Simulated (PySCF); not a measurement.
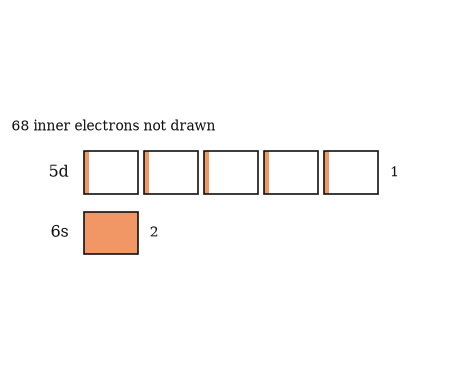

Fig. 1: The outer shells of the nominal configuration: a box for each of the 2l + 1 orbitals, shaded by the share of the shell that is filled, with the electron count at the right.

Lu: atomic calculation

System: Lu, configuration 1s2 2s2 2p6 3s2 3p6 3d10 4s2 4p6 4d10 4f14 5s2 5p6 5d1 6s2, multiplicity 2.
Method: unrestricted HF, ANO-RCC-VTZP, spin-free X2C-1e, Gaussian nucleus (PySCF).

The input:
```python
from pyscf import gto, scf, dft, mp, cc
import basis_set_exchange as bse
mol = gto.M(atom="Lu 0 0 0", charge=0, spin=1, symmetry="D2h",
            basis=gto.basis.parse(bse.get_basis("ANO-RCC-VTZP", elements=["Lu"], fmt="nwchem")),
            nucmod="G")
mf = scf.UHF(mol).sfx2c1e()
mf.irrep_nelec = {'Ag': (10, 10), 'B1g': (3, 2), 'B2g': (2, 2), 'B3g': (2, 2), 'Au': (1, 1), 'B1u': (6, 6), 'B2u': (6, 6), 'B3u': (6, 6)}
mf.kernel()
```

The script is an equivalent of what the driver set up; the driver started from orbitals of its own, so the log can be shorter than this script's would be, and it computed the properties (radii, ⟨L²⟩, response) afterwards. It held the occupations shell by shell, which the script's counts by irreducible representation don't always enforce.

Hardware: 1 CPU thread, shared host.

Output (extracts):
```
damping factor = 0
level_shift factor = 0
DIIS = <class 'pyscf.scf.diis.CDIIS'>
diis_start_cycle = 1
diis_space = 10
diis_damp = 0
SCF conv_tol = 1e-09
SCF conv_tol_grad = None
number electrons alpha = 36  beta = 35
cycle= 1 E= -14557.8182859189  delta_E= -0.00259  |g|= 0.0181  |ddm|= 0.0675
cycle= 2 E= -14557.8188226387  delta_E= -0.000537  |g|= 0.00867  |ddm|= 0.0398
cycle= 3 E= -14557.8191706186  delta_E= -0.000348  |g|= 0.00598  |ddm|= 0.0385
cycle= 4 E= -14557.8193826356  delta_E= -0.000212  |g|= 0.00534  |ddm|= 0.0328
cycle= 5 E= -14557.8195181709  delta_E= -0.000136  |g|= 0.00292  |ddm|= 0.0301
cycle= 6 E= -14557.8196175785  delta_E= -9.94e-05  |g|= 0.00095  |ddm|= 0.0448
cycle= 7 E= -14557.8196251179  delta_E= -7.54e-06  |g|= 0.000251  |ddm|= 0.0122
cycle= 8 E= -14557.8196254431  delta_E= -3.25e-07  |g|= 0.000101  |ddm|= 0.0021
cycle= 9 E= -14557.8196254583  delta_E= -1.52e-08  |g|= 4.08e-05  |ddm|= 0.000394
cycle= 10 E= -14557.8196254609  delta_E= -2.6e-09  |g|= 9.59e-06  |ddm|= 0.000137
cycle= 11 E= -14557.8196254612  delta_E= -2.78e-10  |g|= 2.49e-06  |ddm|= 4.45e-05
converged SCF energy = -14557.8196254612  <S^2> = 0.80554027  2S+1 = 2.0547898
```

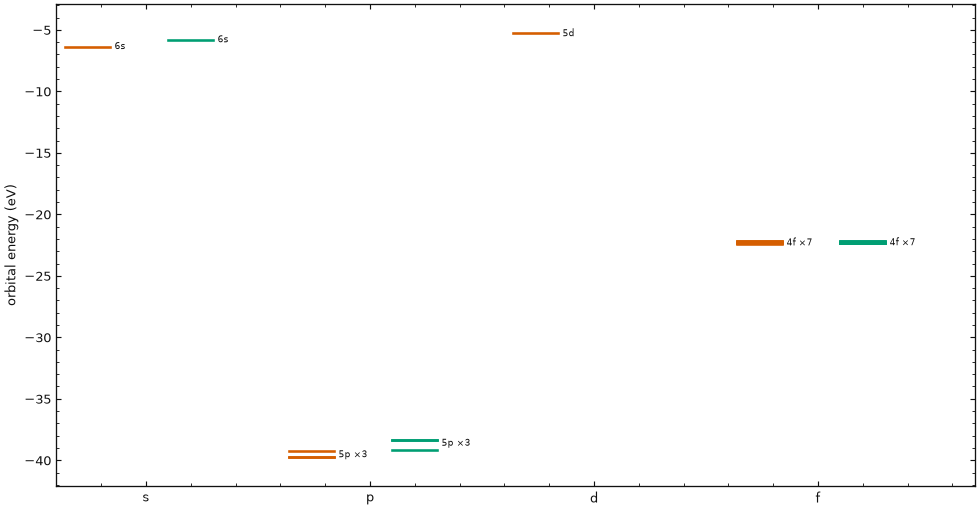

Fig. 2: Orbital energies of the mean field, from the top down to −39.7 eV, by angular momentum, α spin at the left of each column and β at the right; ×n counts the orbitals under one label. The highest filled orbital is 5d α at −5.28 eV, the lowest empty one p β at 0.739 eV.

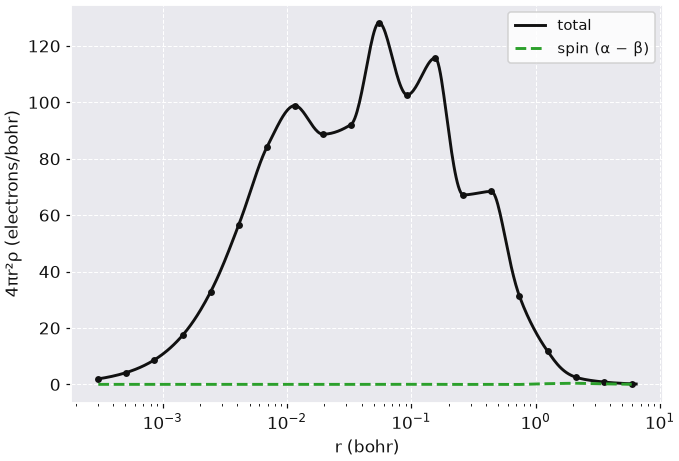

Fig. 3: Spherically averaged radial density 4πr²ρ of the mean field and its spin part; markers are the stored points, which are sparse, and the line is a monotone interpolation between them. The largest stored value is 128 electrons/bohr at r = 0.055 bohr. Root-mean-square radii of the shells: 4d 0.592, 4f 0.798, 5s 1.27, 5p 1.50, 5d 3.08, 6s 4.16 bohr.

Results in brief:

- outcome: converged
- total energy: −14557.8196 hartree
- ⟨S²⟩: 0.806
- ⟨L²⟩: 6.20
- SCF iterations: 11
- CPU time: 36 s (integrals apart)

Notes:

Radii and densities are those of the two-component orbitals, without the picture-change correction, so the innermost s shells come out slightly too small (about 1 % for 1s near Z = 40, more for heavier atoms). Caveats: unstable response matrix: no polarizability.
